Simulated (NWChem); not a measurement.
## Single-point calculation, with input and output: C2H6O

C2H6O, multiplicity 3, computed with CCSD(T)/cc-pVDZ, UHF (NWChem 7.3.0).

The geometry is that of the parent species in another charge or spin state. The geometry comes from this level: PBE0-D4/def2-TZVP.

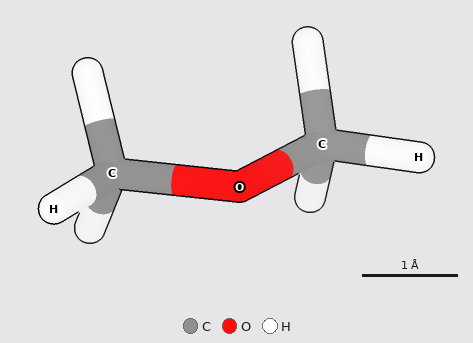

*The input geometry (stick view, seen at a tilt).*

Bond lengths as drawn: C–H 1.09 to 1.10 Å and C–O 1.40 Å.

## Input
```
start c2h6o
title "C2H6O"
memory stack 880 mb heap 220 mb global 1100 mb
geometry units angstroms noautosym nocenter noautoz
 C     -0.413190     0.872670    -0.645330
 O      0.563380    -0.127830    -0.595980
 C      0.479050    -0.887610     0.575660
 H     -1.427650     0.449000    -0.618190
 H     -0.283130     1.417120    -1.580990
 H     -0.312930     1.577090     0.193180
 H     -0.493490    -1.394000     0.659910
 H      1.266920    -1.640470     0.540090
 H      0.621040    -0.265980     1.471640
end
basis "ao basis" spherical bse
 C library cc-pVDZ
 O library cc-pVDZ
 H library cc-pVDZ
end
scf
 nopen 2
 uhf
 thresh 1e-08
 maxiter 80
 print low
end
tce
 scf
 ccsd(t)
 freeze core 3
 maxiter 60
end
task tce energy
```

Machine: 1 thread of Intel Xeon @ 2.90GHz (Ice Lake), 12 GiB of memory available, shared host.

Launch command:
```bash
nwchem c2h6o.nw > c2h6o.out
```

## The program's output
```
Northwest Computational Chemistry Package (NWChem) 7.3.0
             --------------------------------------------------------

           Job information
           ---------------

    nwchem branch   = 7.3.0
    use scalapack   = T
    input           = c2h6o.nw
    prefix          = c2h6o.
    data base       = ./c2h6o.db
    status          = startup
    nproc           =        1

           Memory information
           ------------------

    heap     =     28835840 doubles =      220.0 Mbytes
    stack    =    115343357 doubles =      880.0 Mbytes
    global   =    144179200 doubles =     1100.0 Mbytes (distinct from heap & stack)
    total    =    288358397 doubles =     2200.0 Mbytes
    verify   = yes
    hardfail = no

           Directory information
           ---------------------

  0 permanent = .
  0 scratch   = .

                                NWChem Input Module
                                -------------------

                                       C2H6O
                                       -----

 Scaling coordinates for geometry "geometry" by  1.889725989
 (inverse scale =  0.529177249)

                             Geometry "geometry" -> ""
                             -------------------------

 Output coordinates in angstroms (scale by  1.889725989 to convert to a.u.)

  No.       Tag          Charge          X              Y              Z
 ---- ---------------- ---------- -------------- -------------- --------------
    1 C                    6.0000    -0.41319000     0.87267000    -0.64533000
    2 O                    8.0000     0.56338000    -0.12783000    -0.59598000
    3 C                    6.0000     0.47905000    -0.88761000     0.57566000
    4 H                    1.0000    -1.42765000     0.44900000    -0.61819000
    5 H                    1.0000    -0.28313000     1.41712000    -1.58099000
    6 H                    1.0000    -0.31293000     1.57709000     0.19318000
    7 H                    1.0000    -0.49349000    -1.39400000     0.65991000
    8 H                    1.0000     1.26692000    -1.64047000     0.54009000
    9 H                    1.0000     0.62104000    -0.26598000     1.47164000

      Atomic Mass
      -----------

      C                 12.000000
      O                 15.994910
      H                  1.007825

 Effective nuclear repulsion energy (a.u.)      84.3555027752

            Nuclear Dipole moment (a.u.)
            ----------------------------
        X                 Y               Z
 ---------------- ---------------- ----------------
     8.0747235602    -1.8321271404    -8.5419772081

            XYZ format geometry
            -------------------
     9
 geometry
 C                    -0.41319000     0.87267000    -0.64533000
 O                     0.56338000    -0.12783000    -0.59598000
 C                     0.47905000    -0.88761000     0.57566000
 H                    -1.42765000     0.44900000    -0.61819000
 H                    -0.28313000     1.41712000    -1.58099000
 H                    -0.31293000     1.57709000     0.19318000
 H                    -0.49349000    -1.39400000     0.65991000
 H                     1.26692000    -1.64047000     0.54009000
 H                     0.62104000    -0.26598000     1.47164000

 ==============================================================================
                                internuclear distances
 ------------------------------------------------------------------------------
       center one      |      center two      | atomic units |  angstroms
 ------------------------------------------------------------------------------
    2 O                |   1 C                |     2.64368  |     1.39897
    3 C                |   2 O                |     2.64367  |     1.39897
    4 H                |   1 C                |     2.07815  |     1.09971
    5 H                |   1 C                |     2.06041  |     1.09032
    6 H                |   1 C                |     2.07815  |     1.09971
    7 H                |   3 C                |     2.07815  |     1.09971
    8 H                |   3 C                |     2.06041  |     1.09032
    9 H                |   3 C                |     2.07815  |     1.09971
 ------------------------------------------------------------------------------
                         number of included internuclear distances:          8
 ==============================================================================

 ==============================================================================
                                 internuclear angles
 ------------------------------------------------------------------------------
        center 1       |       center 2       |       center 3       |  degrees
 ------------------------------------------------------------------------------
    2 O                |   1 C                |   4 H                |   111.56
    2 O                |   1 C                |   5 H                |   107.71
    2 O                |   1 C                |   6 H                |   111.57
    4 H                |   1 C                |   5 H                |   108.88
    4 H                |   1 C                |   6 H                |   108.18
    5 H                |   1 C                |   6 H                |   108.88
    1 C                |   2 O                |   3 C                |   112.08
    2 O                |   3 C                |   7 H                |   111.56
    2 O                |   3 C                |   8 H                |   107.71
    2 O                |   3 C                |   9 H                |   111.57
    7 H                |   3 C                |   8 H                |   108.88
    7 H                |   3 C                |   9 H                |   108.18
    8 H                |   3 C                |   9 H                |   108.88
 ------------------------------------------------------------------------------
                            number of included internuclear angles:         13
 ==============================================================================

                      Basis "ao basis" -> "" (spherical)
                      -----
  [basis functions not shown]

 Summary of "ao basis" -> "" (spherical)
 ------------------------------------------------------------------------------
       Tag                 Description            Shells   Functions and Types
 ---------------- ------------------------------  ------  ---------------------
 C                          cc-pVDZ                  6       14   3s2p1d
 O                          cc-pVDZ                  6       14   3s2p1d
 H                          cc-pVDZ                  3        5   2s1p

                                 NWChem SCF Module
                                 -----------------

                                       C2H6O

  ao basis        = "ao basis"
  functions       =    72
  atoms           =     9
  alpha electrons =    14
  beta  electrons =    12
  charge          =   0.00
  wavefunction    = UHF
  input vectors   = atomic
  output vectors  = ./c2h6o.movecs
  use symmetry    = F
  symmetry adapt  = F

 Forming initial guess at       0.1s

 Starting SCF solution at       0.5s

       Final UHF  results
       ------------------

         Total SCF energy =   -153.785736663233
      One electron energy =   -374.028759745536
      Two electron energy =    135.887520307124
 Nuclear repulsion energy =     84.355502775178

                       Sz =      1.0000
                 Sz(Sz+1) =      2.0000
                      S^2 =      2.0153

        Time for solution =     23.2s

                   NWChem Extensible Many-Electron Theory Module
                   ---------------------------------------------

              ======================================================
                   This portion of the program was automatically
                  generated by a Tensor Contraction Engine (TCE).
                  The development of this portion of the program
                 and TCE was supported by US Department of Energy,
                Office of Science, Office of Basic Energy Science.
                      TCE is a product of Battelle and PNNL.
              ======================================================

                                       C2H6O

            General Information
            -------------------
      Number of processors :     1
         Wavefunction type : Unrestricted Hartree-Fock
          No. of electrons :    26
           Alpha electrons :    14
            Beta electrons :    12
           No. of orbitals :   144
            Alpha orbitals :    72
             Beta orbitals :    72
        Alpha frozen cores :     3
         Beta frozen cores :     3
     Alpha frozen virtuals :     0
      Beta frozen virtuals :     0
         Spin multiplicity : triplet
    Number of AO functions :    72
       Number of AO shells :    36
        Use of symmetry is : off
      Symmetry adaption is : off
         Schwarz screening : 0.10D-09

          Correlation Information
          -----------------------
          Calculation type : Coupled-cluster singles & doubles w/ perturbation
   Perturbative correction : (T)
            Max iterations :       60
        Residual threshold : 0.10D-06
     T(0) DIIS level shift : 0.00D+00
     L(0) DIIS level shift : 0.00D+00
     T(1) DIIS level shift : 0.00D+00
     L(1) DIIS level shift : 0.00D+00
     T(R) DIIS level shift : 0.00D+00
     T(I) DIIS level shift : 0.00D+00
   CC-T/L Amplitude update :  5-th order DIIS
                I/O scheme : Global Array Library
        L-threshold :  0.10D-06
        EOM-threshold :  0.10D-06
 no EOMCCSD initial starts read in
 TCE RESTART OPTIONS
 READ_INT:   F
 WRITE_INT:  F
 READ_TA:    F
 WRITE_TA:   F
 READ_XA:    F
 WRITE_XA:   F
 READ_IN3:   F
 WRITE_IN3:  F
 SLICE:      F
 D4D5:       F
 quantumc:   F
 qrotation:  F
 pwtce:      F
 qducc:      F
 nacto:                         0
 nrotv:                         0
 nrot:                          0

            Memory Information
            ------------------
          Available GA space size is     144168832 doubles
          Available MA space size is     144167604 doubles

 Maximum block size        24 doubles

 tile_dim =     20

 Block   Spin    Irrep     Size     Offset   Alpha
 -------------------------------------------------
   1    alpha     a     11 doubles       0       1
   2    beta      a      9 doubles      11       2
   3    alpha     a     19 doubles      20       3
   4    alpha     a     19 doubles      39       4
   5    alpha     a     20 doubles      58       5
   6    beta      a     20 doubles      78       6
   7    beta      a     20 doubles      98       7
   8    beta      a     20 doubles     118       8

 Global array virtual files algorithm will be used

 Parallel file system coherency ......... OK

 Fock matrix recomputed
 1-e file size   =             9522
 1-e file name   = ./c2h6o.f1

 tce_ao2e: fast2e=1
 half-transformed integrals in memory

 2-e (intermediate) file size =        55904256
 2-e (intermediate) file name = ./c2h6o.v2i

 tce_mo2e: fast2e=1
 2-e integrals stored in memory

 2-e file size   =         40805566
 2-e file name   = ./c2h6o.v2
 T1-number-of-tasks                    6

 t1 file size   =             1178
 t1 file name   = ./c2h6o.t1
 t1 file handle =       -998
 T2-number-of-boxes                   21

 t2 file size   =           810323
 t2 file name   = ./c2h6o.t2
 t2 file handle =       -995
CCSD iterations
 ---------------------------------------------------------
 Iter          Residuum       Correlation     Cpu    Wall
 ---------------------------------------------------------
NEW TASK SCHEDULING
CCSD_T1_NTS --- OK
CCSD_T2_NTS --- OK
    1   0.1836425173595  -0.4594708315489     0.8     0.8
    2   0.0562358224139  -0.4930666808599     0.8     0.8
    3   0.0265820696022  -0.5029482343444     0.8     0.8
    4   0.0168837160558  -0.5061371274370     0.8     0.8
    5   0.0118715143552  -0.5077085642770     0.8     0.8
 MICROCYCLE DIIS UPDATE:                    5                    5
    6   0.0043464186600  -0.5102945686952     0.8     0.8
    7   0.0035654650007  -0.5102215241958     0.8     0.8
    8   0.0028330611676  -0.5103264756585     0.8     0.8
    9   0.0025570646774  -0.5103578430467     0.8     0.8
   10   0.0022579873799  -0.5104031073054     0.8     0.8
 MICROCYCLE DIIS UPDATE:                   10                    5
   11   0.0007308740979  -0.5107003262113     0.8     0.8
   12   0.0005768304514  -0.5107154481363     0.8     0.8
   13   0.0004203708711  -0.5107039630055     0.8     0.8
   14   0.0003568727454  -0.5106961208404     0.8     0.8
   15   0.0002978622662  -0.5106892835063     0.8     0.8
 MICROCYCLE DIIS UPDATE:                   15                    5
   16   0.0001409302097  -0.5106601501139     0.8     0.8
   17   0.0001275844935  -0.5106662581547     0.8     0.8
   18   0.0000988920407  -0.5106710090603     0.8     0.8
   19   0.0000904511004  -0.5106732176931     0.8     0.8
   20   0.0000792417255  -0.5106752599678     0.8     0.8
 MICROCYCLE DIIS UPDATE:                   20                    5
   21   0.0000289630959  -0.5106866496855     0.8     0.8
   22   0.0000202699341  -0.5106872692699     0.8     0.8
   23   0.0000159252333  -0.5106868287600     0.8     0.8
   24   0.0000130292699  -0.5106864974755     0.8     0.8
   25   0.0000109494664  -0.5106862006067     0.8     0.8
 MICROCYCLE DIIS UPDATE:                   25                    5
   26   0.0000055067401  -0.5106849176180     0.8     0.8
   27   0.0000045051226  -0.5106851708757     0.8     0.8
   28   0.0000039008659  -0.5106853468484     0.8     0.8
   29   0.0000034601971  -0.5106854417137     0.8     0.8
   30   0.0000030845382  -0.5106855181318     0.8     0.8
 MICROCYCLE DIIS UPDATE:                   30                    5
   31   0.0000010580432  -0.5106859567756     0.8     0.8
   32   0.0000007306020  -0.5106859769852     0.8     0.8
   33   0.0000005578723  -0.5106859620917     0.8     0.8
   34   0.0000004569244  -0.5106859497705     0.8     0.8
   35   0.0000003817214  -0.5106859390893     0.8     0.8
 MICROCYCLE DIIS UPDATE:                   35                    5
   36   0.0000001913882  -0.5106858924808     0.8     0.8
   37   0.0000001577199  -0.5106859013290     0.8     0.8
   38   0.0000001366845  -0.5106859075850     0.8     0.8
   39   0.0000001213923  -0.5106859109664     0.8     0.8
   40   0.0000001082358  -0.5106859136710     0.8     0.8
 MICROCYCLE DIIS UPDATE:                   40                    5
   41   0.0000000366312  -0.5106859291426     0.8     0.8
 -----------------------------------------------------------------
 Iterations converged
 CCSD correlation energy / hartree =        -0.510685929142589
 CCSD total energy / hartree       =      -154.296422592375734

 Singles contributions
    18a   (alpha) ---    14a   (alpha)        0.1820058872
    13a   (beta ) ---     9a   (beta )        0.1530174246

 Doubles contributions
 CCSD(T)
 Using plain CCSD(T) code
             total no. of tasks           56
 total no. of tasks / no. procs           56
                         wl_min      5832000          13.4
                         wl_max     10648000          14.8
        thresh for no. of tasks           56

 CCSD[T]  correction energy / hartree =        -0.018331287497325
 CCSD[T] correlation energy / hartree =        -0.529017216639914
 CCSD[T] total energy / hartree       =      -154.314753879873052
 CCSD(T)  correction energy / hartree =        -0.016265337145398
 CCSD(T) correlation energy / hartree =        -0.526951266287986
 CCSD(T) total energy / hartree       =      -154.312687929521132

 Task  times  cpu:      147.0s     wall:      147.0s
 Total times  cpu:      147.0s     wall:      147.0s
```

## Results in brief

| quantity | value |
| --- | --- |
| outcome | converged |
| total energy | −154.312688 hartree |
| SCF energy | −153.785737 hartree |
| CCSD energy | −154.296423 hartree |
| correlation energy | −0.526951 hartree |
| (T) correction | −0.016265 hartree |
| basis functions | 72 |
| ⟨S²⟩ | 2.015 |
| wall time | 2.5 min |
| peak memory | 0.96 GiB |
